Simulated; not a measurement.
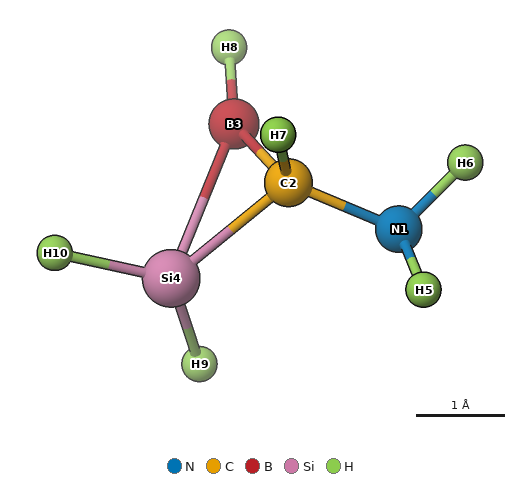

Fig. 1: The structure as given in the input (ball-and-stick view, seen at a tilt; atoms are numbered from 1 in the order of the input).

Geometry relaxation of CH$_{6}$BNSi (part 1 of 2)

CH$_{6}$BNSi, SMILES NC1B[SiH2]1, computed with RHF/STO-3G.

It belongs to a series of runs on one base structure; here: end point A relaxed. Figures and captions count atoms from 1; the log counts them from 0 in places.

Log
```
The last accepted step is kept in [file] (removed where the run ends without a failure and the disk answers)
Engine: dft, aarch64-unknown-linux-gnu
Functional definition: HF
  exchange = exact_x
  correlation = 0
424 factors; integrals over basis functions are off by at most 1.9e-5 eV
mean field evaluation 1: about -11004.0236 eV, gradient 1.6e1 eV
mean field evaluation 2: about -11004.1382 eV, gradient 1.6e1 eV
mean field evaluation 4: about -11005.2555 eV, gradient 1.2e0 eV
mean field evaluation 8: about -11005.2636 eV, gradient 1.2e-2 eV
mean field -11005.26360385 eV, -404.4359778058 hartree, gradient 3.7e-5 eV, S^2 0.000000; 0 other end points of the search recorded, 0 dependent functions left out
the calculation of the forces begins
reference -11005.26360385 eV, -404.4359778058 hartree; 19, 19 occupied and 11, 11 virtual orbitals, 424 factors
relax step   1: F+E_penalty+E_count = -11005.26360385 eV  Δ(F+E_penalty+E_count) = +0.000e0 eV  max|allowed force component| = 6.324e0 eV/Å  Δτ_max = 0.0000 Å  (32 SCF iters, accepted)
these checks for a lower state are left out or cut short: starts, cluster_reference, orbital_swaps, neighbouring_geometries, increment
424 factors; integrals over basis functions are off by at most 1.2e-5 eV
mean field evaluation 16: about -11006.8286 eV, gradient 2.1e-4 eV
mean field -11006.82861673 eV, -404.4934909684 hartree, gradient 1.3e-5 eV, S^2 0.000000; 0 other end points of the search recorded, 0 dependent functions left out
the calculation of the forces begins
reference -11006.82861673 eV, -404.4934909684 hartree; 19, 19 occupied and 11, 11 virtual orbitals, 424 factors
relax step   2: F+E_penalty+E_count = -11006.82861673 eV  Δ(F+E_penalty+E_count) = -1.565e0 eV  max|allowed force component| = 1.260e0 eV/Å  Δτ_max = 0.1999 Å  (31 SCF iters, accepted)
these checks for a lower state are left out or cut short: starts, cluster_reference, orbital_swaps, neighbouring_geometries, increment
424 factors; integrals over basis functions are off by at most 2.1e-5 eV
mean field -11006.98448532 eV, -404.4992190334 hartree, gradient 1.6e-5 eV, S^2 0.000000; 0 other end points of the search recorded, 0 dependent functions left out
the calculation of the forces begins
reference -11006.98448532 eV, -404.4992190334 hartree; 19, 19 occupied and 11, 11 virtual orbitals, 424 factors
relax step   3: F+E_penalty+E_count = -11006.98448532 eV  Δ(F+E_penalty+E_count) = -1.559e-1 eV  max|allowed force component| = 1.502e0 eV/Å  Δτ_max = 0.1930 Å  (33 SCF iters, accepted)
these checks for a lower state are left out or cut short: starts, cluster_reference, orbital_swaps, neighbouring_geometries, increment
424 factors; integrals over basis functions are off by at most 1.7e-5 eV
mean field evaluation 32: about -11006.8675 eV, gradient 2.6e-4 eV
mean field -11006.86751005 eV, -404.4949202717 hartree, gradient 1.8e-5 eV, S^2 0.000000; 0 other end points of the search recorded, 0 dependent functions left out
the calculation of the forces begins
reference -11006.86751005 eV, -404.4949202717 hartree; 19, 19 occupied and 11, 11 virtual orbitals, 424 factors
relax step   4: F+E_penalty+E_count = -11006.86751005 eV  Δ(F+E_penalty+E_count) = +1.170e-1 eV  max|allowed force component| = 2.135e0 eV/Å  Δτ_max = 0.1738 Å  (32 SCF iters, rejected (line search))
these checks for a lower state are left out or cut short: starts, cluster_reference, orbital_swaps, neighbouring_geometries, increment
424 factors; integrals over basis functions are off by at most 1.6e-5 eV
mean field -11007.08982949 eV, -404.5030903604 hartree, gradient 2.0e-5 eV, S^2 0.000000; 0 other end points of the search recorded, 0 dependent functions left out
the calculation of the forces begins
reference -11007.08982949 eV, -404.5030903604 hartree; 19, 19 occupied and 11, 11 virtual orbitals, 424 factors
relax step   5: F+E_penalty+E_count = -11007.08982949 eV  Δ(F+E_penalty+E_count) = -1.053e-1 eV  max|allowed force component| = 1.784e-1 eV/Å  Δτ_max = 0.0847 Å  (26 SCF iters, accepted)
these checks for a lower state are left out or cut short: starts, cluster_reference, orbital_swaps, neighbouring_geometries, increment
424 factors; integrals over basis functions are off by at most 1.6e-5 eV
mean field -11007.09395717 eV, -404.5032420497 hartree, gradient 1.7e-5 eV, S^2 0.000000; 0 other end points of the search recorded, 0 dependent functions left out
the calculation of the forces begins
reference -11007.09395717 eV, -404.5032420497 hartree; 19, 19 occupied and 11, 11 virtual orbitals, 424 factors
relax step   6: F+E_penalty+E_count = -11007.09395717 eV  Δ(F+E_penalty+E_count) = -4.128e-3 eV  max|allowed force component| = 8.831e-2 eV/Å  Δτ_max = 0.0391 Å  (26 SCF iters, accepted)
these checks for a lower state are left out or cut short: starts, cluster_reference, orbital_swaps, neighbouring_geometries, increment
424 factors; integrals over basis functions are off by at most 2.0e-5 eV
mean field -11007.09689777 eV, -404.5033501150 hartree, gradient 1.7e-5 eV, S^2 0.000000; 0 other end points of the search recorded, 0 dependent functions left out
the calculation of the forces begins
reference -11007.09689777 eV, -404.5033501150 hartree; 19, 19 occupied and 11, 11 virtual orbitals, 424 factors
relax step   7: F+E_penalty+E_count = -11007.09689777 eV  Δ(F+E_penalty+E_count) = -2.941e-3 eV  max|allowed force component| = 1.094e-1 eV/Å  Δτ_max = 0.0441 Å  (26 SCF iters, accepted)
these checks for a lower state are left out or cut short: starts, cluster_reference, orbital_swaps, neighbouring_geometries, increment
424 factors; integrals over basis functions are off by at most 2.2e-5 eV
mean field -11007.09874145 eV, -404.5034178687 hartree, gradient 1.7e-5 eV, S^2 0.000000; 0 other end points of the search recorded, 0 dependent functions left out
the calculation of the forces begins
reference -11007.09874145 eV, -404.5034178687 hartree; 19, 19 occupied and 11, 11 virtual orbitals, 424 factors
relax step   8: F+E_penalty+E_count = -11007.09874145 eV  Δ(F+E_penalty+E_count) = -1.844e-3 eV  max|allowed force component| = 7.659e-2 eV/Å  Δτ_max = 0.0401 Å  (26 SCF iters, accepted)
these checks for a lower state are left out or cut short: starts, cluster_reference, orbital_swaps, neighbouring_geometries, increment
424 factors; integrals over basis functions are off by at most 2.4e-5 eV
mean field evaluation 64: about -11007.0012 eV, gradient 3.7e-3 eV
mean field -11007.09944026 eV, -404.5034435496 hartree, gradient 1.7e-5 eV, S^2 0.000000; 0 other end points of the search recorded, 0 dependent functions left out
the calculation of the forces begins
reference -11007.09944026 eV, -404.5034435496 hartree; 19, 19 occupied and 11, 11 virtual orbitals, 424 factors
relax step   9: F+E_penalty+E_count = -11007.09944026 eV  Δ(F+E_penalty+E_count) = -6.988e-4 eV  max|allowed force component| = 4.130e-2 eV/Å  Δτ_max = 0.0268 Å  (27 SCF iters, accepted)
these checks for a lower state are left out or cut short: starts, cluster_reference, orbital_swaps, neighbouring_geometries, increment
424 factors; integrals over basis functions are off by at most 2.4e-5 eV
mean field -11007.09937297 eV, -404.5034410767 hartree, gradient 1.7e-5 eV, S^2 0.000000; 0 other end points of the search recorded, 0 dependent functions left out
the calculation of the forces begins
reference -11007.09937297 eV, -404.5034410767 hartree; 19, 19 occupied and 11, 11 virtual orbitals, 424 factors
relax step  10: F+E_penalty+E_count = -11007.09937297 eV  Δ(F+E_penalty+E_count) = +6.729e-5 eV  max|allowed force component| = 6.853e-2 eV/Å  Δτ_max = 0.0061 Å  (27 SCF iters, rejected (line search))
these checks for a lower state are left out or cut short: starts, cluster_reference, orbital_swaps, neighbouring_geometries, increment
424 factors; integrals over basis functions are off by at most 2.4e-5 eV
mean field -11007.09959128 eV, -404.5034490995 hartree, gradient 1.7e-5 eV, S^2 0.000000; 0 other end points of the search recorded, 0 dependent functions left out
the calculation of the forces begins
reference -11007.09959128 eV, -404.5034490995 hartree; 19, 19 occupied and 11, 11 virtual orbitals, 424 factors
relax step  11: F+E_penalty+E_count = -11007.09959128 eV  Δ(F+E_penalty+E_count) = -1.510e-4 eV  max|allowed force component| = 5.297e-3 eV/Å  Δτ_max = 0.0030 Å  (27 SCF iters, accepted)
424 factors; integrals over basis functions are off by at most 2.4e-5 eV
mean field evaluation 96: about -11007.1000 eV, gradient 5.8e-2 eV
```

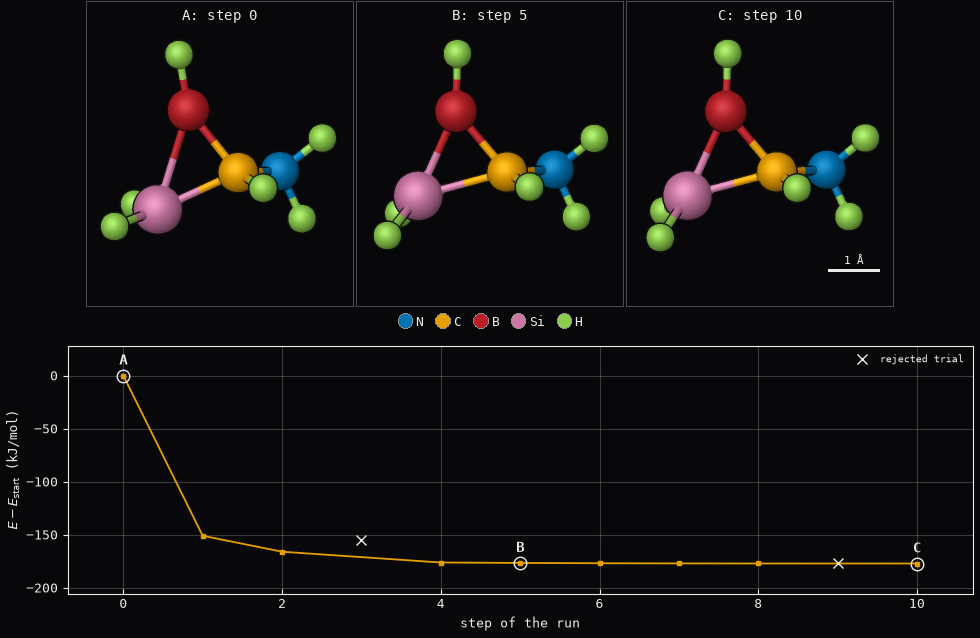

Fig. 2: Frames of the relaxation (ball-and-stick view, seen at a tilt) above the curves, on which the letters mark them (the first geometry is step 0 here and step 1 in the log).

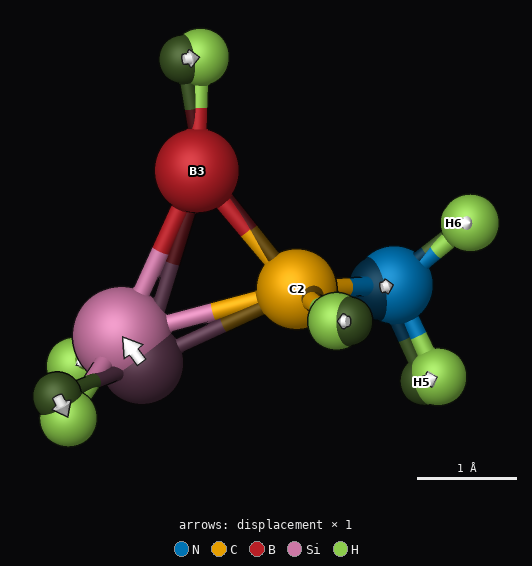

Fig. 3: Start (faint) and end (solid) with the displacements as white arrows, at true length (ball-and-stick view, seen at a tilt). The two geometries are laid on each other by the best rigid fit. The largest move after the best rigid fit is that of Si4, 0.34 Å. Largest moves by element: Si 0.34 Å, H 0.28 Å, N 0.14 Å, B 0.07 Å, C 0.07 Å. Distances before and after: B3–Si4 2.093 → 1.877 Å, N1–C2 1.390 → 1.484 Å, Si4–H9 1.489 → 1.420 Å, C2–Si4 1.782 → 1.849 Å. Among the angles that change: B3–Si4–H9 100.5° → 120.6°, B3–Si4–H10 105.8° → 122.4°, C2–B3–H8 149.9° → 138.2°. The energy falls by 177.1 kJ/mol in 10 geometry steps. The largest force component goes from 6.3 to 0.0053 eV/Å. The line search rejected the trial steps at points 3, 9 (counted from 0) and went back. (Atoms are counted from 1 in the order of the input.)

```
mean field -11007.09959128 eV, -404.5034490995 hartree, gradient 1.7e-5 eV, S^2 0.000000; 1 other end points of the search recorded, 0 dependent functions left out
the calculation of the forces begins
reference -11007.09959128 eV, -404.5034490995 hartree; 19, 19 occupied and 11, 11 virtual orbitals, 424 factors
Total energy: -11007.09959128 eV, -404.5034490995 hartree
Atom 0 at    -0.495764     1.505429     0.069383 Å, force     0.001911     0.004941    -0.000977 eV/Å
Atom 1 at     0.258723     0.248924     0.301375 Å, force    -0.002658     0.005297     0.002373 eV/Å
Atom 2 at    -0.552691    -1.032391     0.732226 Å, force     0.000991     0.000102     0.004094 eV/Å
Atom 3 at     0.328478    -1.136003    -0.921813 Å, force     0.005193    -0.002942    -0.004486 eV/Å
Atom 4 at     0.141866     2.179548    -0.387784 Å, force    -0.001177    -0.004168     0.003126 eV/Å
Atom 5 at    -0.697057     1.932577     0.990060 Å, force    -0.001265    -0.001597    -0.002832 eV/Å
Atom 6 at     1.186299     0.372590     0.860832 Å, force    -0.001356    -0.003086    -0.001427 eV/Å
Atom 7 at    -1.291379    -1.345088     1.563062 Å, force     0.000561     0.001193    -0.003297 eV/Å
Atom 8 at    -0.399034    -1.031920    -2.137245 Å, force    -0.000732     0.000640     0.005256 eV/Å
Atom 9 at     1.603658    -1.744867    -1.067196 Å, force    -0.001469    -0.000382    -0.001830 eV/Å
Dipole moment:     0.292186    -0.074857     0.065413 e Å
```

Time and hardware: the run behind this (10 atoms in its input) needed 12 s (wall time) on one thread of Arm Neoverse V1. The command was `dft run input.yaml --threads 1 --pin off --max-ram 2048MiB --backend cpu --events-out ev --progress --plain --runs-dir out`. The host was shared, and the program was a development build.
